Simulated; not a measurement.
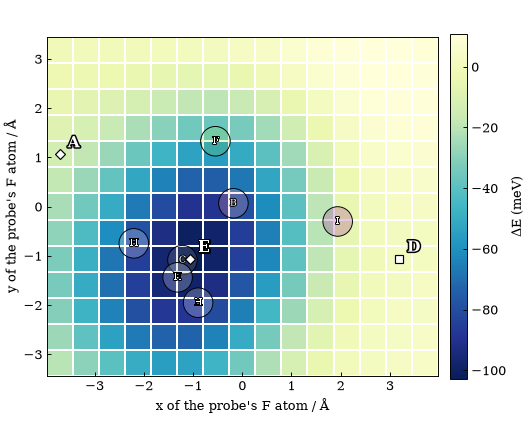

CH₃BFI (SMILES CB(F)I) with the probe HF. 
- The probe is moved over a plane parallel to the molecule's main plane, 3.74 Å above it.
- The first coordinate is: x of the probe's F atom; the second: y of the probe's F atom.
- Nothing is relaxed (molecule and probe rigid, the probe upright with F nearest the plane).
- The grid has 15 × 13 points.
- Points are written as (first, second).
- All energies are given in meV relative to molecule and probe far apart, each relaxed in its own basis (no counterpoise correction).
- Theory: RKS r2SCAN0-D4/def2-SVP.

In the figure: one coloured cell a grid point, labelled circles for the molecule's atoms, projected on the plane, lettered points.

> Rank the lettered points by energy, lowest first.

E (−103 meV), A (−13 meV), D (1.0 meV).

Timing: the run behind this (9 atoms in its input) took 30 min of wall time on one thread of Arm Neoverse V2. The host was shared, so the time is rough. The program was a development build.
